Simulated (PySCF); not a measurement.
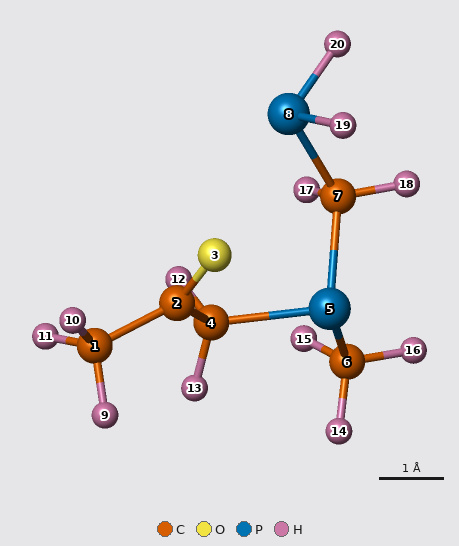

*The structure as given in the input (ball-and-stick view, seen at a tilt; atoms are numbered from 1 in the order of the input).*

Bond lengths as drawn: C–C 1.51 Å, C–H 1.10 to 1.11 Å, C–O 1.21 Å, C–P 1.85 to 1.87 Å and H–P 1.43 Å.

**Run report: C5H12OP2, core-level calculation**

System: C5H12OP2, SMILES CC(=O)CP(C)CP.
Method: delta-SCF UKS SCAN, pcX-2 on the ionised atom, pcseg-1 elsewhere, spin-free X2C (PySCF 2.14.0).

It belongs to a series of runs on one base structure; here: cPr replaced by CH2COCH3. Figures and captions count atoms from 1; the log counts them from 0 in places.

## Log
```
ground state, core basis on atom 0 (C), 211 functions
  cycle   1  E = -956.93963086  |g| = 8.34e-01
  cycle   2  E = -956.36501527  |g| = 1.80e+00
  cycle   3  E = -957.07011375  |g| = 3.73e-01
  cycle   4  E = -957.10175656  |g| = 6.40e-02
  cycle   5  E = -957.10264663  |g| = 2.99e-02
  cycle   6  E = -957.10289843  |g| = 9.99e-03
  cycle   7  E = -957.10292392  |g| = 3.39e-03
  cycle   8  E = -957.10292590  |g| = 8.73e-04
  cycle   9  E = -957.10292733  |g| = 2.12e-04
  E(ground) = -957.16398538 Eh
hole in C 1s of atom 0
  cycle   1  E = -945.84784600  |g| = 1.50e+00
[... 11 cycles left out ...]
  E(ion) = -946.46960497 Eh   <S^2> = 0.7676   hole on atom = 1.000   binding energy = 291.009 eV
ground state, core basis on atom 1 (C), 211 functions
[... 6 cycles left out ...]
  E(ground) = -957.17007559 Eh
hole in C 1s of atom 1
[... 16 cycles left out ...]
  E(ion) = -946.40910674 Eh   <S^2> = 1.0365   hole on atom = 1.000   binding energy = 292.821 eV
ground state, core basis on atom 2 (O), 211 functions
[... 6 cycles left out ...]
  E(ground) = -957.18998188 Eh
hole in O 1s of atom 2
[... 12 cycles left out ...]
  E(ion) = -937.43993284 Eh   <S^2> = 0.7669   hole on atom = 1.000   binding energy = 537.426 eV
ground state, core basis on atom 3 (C), 211 functions
[... 6 cycles left out ...]
  E(ground) = -957.16446635 Eh
hole in C 1s of atom 3
[... 11 cycles left out ...]
  E(ion) = -946.48585228 Eh   <S^2> = 0.7709   hole on atom = 1.000   binding energy = 290.580 eV
ground state, core basis on atom 4 (P), 222 functions
[... 6 cycles left out ...]
  E(ground) = -957.25338191 Eh
hole in P 1s of atom 4
[... 12 cycles left out ...]
  E(ion) = -878.25557940 Eh   <S^2> = 0.7522   hole on atom = 1.000   binding energy = 2149.640 eV
hole in P 2p of atom 4
[... 12 cycles left out ...]
  E(ion) = -952.24787749 Eh   <S^2> = 0.7538   hole on atom = 1.002   binding energy = 136.207 eV
  2p3/2 = 136.010 eV   2p1/2 = 136.906 eV
ground state, core basis on atom 5 (C), 211 functions
[... 6 cycles left out ...]
  E(ground) = -957.16369840 Eh
hole in C 1s of atom 5
[... 12 cycles left out ...]
  E(ion) = -946.49051621 Eh   <S^2> = 0.7693   hole on atom = 1.000   binding energy = 290.432 eV
ground state, core basis on atom 6 (C), 211 functions
[... 6 cycles left out ...]
  E(ground) = -957.16453524 Eh
hole in C 1s of atom 6
[... 11 cycles left out ...]
  E(ion) = -946.49878605 Eh   <S^2> = 0.7731   hole on atom = 1.000   binding energy = 290.230 eV
ground state, core basis on atom 7 (P), 222 functions
[... 7 cycles left out ...]
  E(ground) = -957.24968493 Eh
hole in P 1s of atom 7
[... 12 cycles left out ...]
  E(ion) = -878.25044425 Eh   <S^2> = 0.7522   hole on atom = 1.000   binding energy = 2149.679 eV
hole in P 2p of atom 7
[... 2 cycles left out ...]
  cycle   3  E = -949.60638088  |g| = 1.53e+00
  cycle   4  E = -952.13797601  |g| = 3.30e-01
  cycle   5  E = -952.15325422  |g| = 3.08e-01
  cycle   6  E = -952.19374262  |g| = 1.27e-01
  cycle   7  E = -952.19979533  |g| = 4.10e-02
  cycle   8  E = -952.20056977  |g| = 1.18e-02
  cycle   9  E = -952.20063998  |g| = 4.29e-03
  cycle  10  E = -952.20065113  |g| = 1.40e-03
  cycle  11  E = -952.20065360  |g| = 6.83e-04
  cycle  12  E = -952.20065309  |g| = 3.84e-04
  E(ion) = -952.24164922 Eh   <S^2> = 0.7537   hole on atom = 1.002   binding energy = 136.276 eV
  2p3/2 = 136.068 eV   2p1/2 = 136.963 eV
```

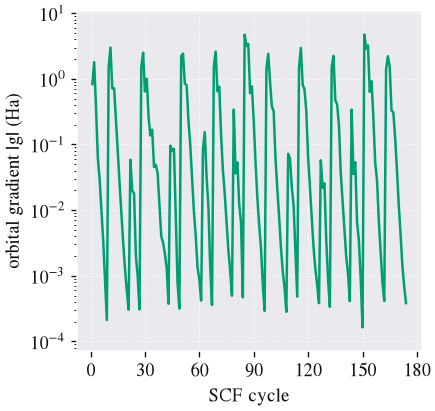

*Convergence of the self-consistent field: orbital gradient |g| against the SCF cycle.*

All cycles printed in the log are drawn one after another.

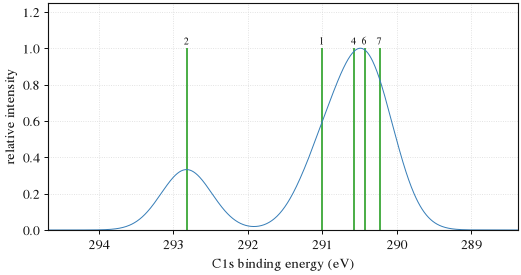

*C1s binding energies by ΔSCF of the atoms computed, labelled by atom number, with a Gaussian envelope of 0.8 eV full width.*

They run from 290.23 eV (atom 7) to 292.82 eV (atom 2).

The run was set up as follows.

## The input
```
{"job": {"kind": "xps"}, "charge": 0, "multiplicity": 1}
C     -2.873215     0.668043     1.224039
C     -1.387483     0.458626     1.097065
O     -0.616758     0.784680     1.969263
C     -0.887671    -0.175244    -0.181416
P      0.738738    -1.057244     0.071334
C      0.773935    -1.989018    -1.530644
C      1.949081     0.277278    -0.385651
P      1.867537     1.839948     0.640618
H     -3.377883    -0.310363     1.281294
H     -3.093396     1.246564     2.129670
H     -3.272317     1.183355     0.336472
H     -0.789460     0.627650    -0.936858
H     -1.629269    -0.885883    -0.581297
H      0.030962    -2.800900    -1.499629
H      0.572920    -1.351915    -2.407603
H      1.764895    -2.452303    -1.652005
H      1.784689     0.583370    -1.434112
H      2.948101    -0.182787    -0.327013
H      2.249765     1.276148     1.892374
H      3.196067     2.274691     0.323895
```

The first line tells a small driver script what to run in PySCF; the rest is the geometry in Å.

Command:
```bash
OMP_NUM_THREADS=1 python <driver script> task.json out
```

## Summary

```json
{"quantity": "outcome", "value": "converged"}
{"quantity": "hardware", "value": "1 CPU thread, shared host"}
{"quantity": "wall time", "value": "3.9 min"}
{"quantity": "peak memory", "value": "0.68 GiB"}
```

## Notes

The core-hole state is spin-contaminated.

Hardware used: one thread of Arm Neoverse V1. The machine was shared with other jobs.
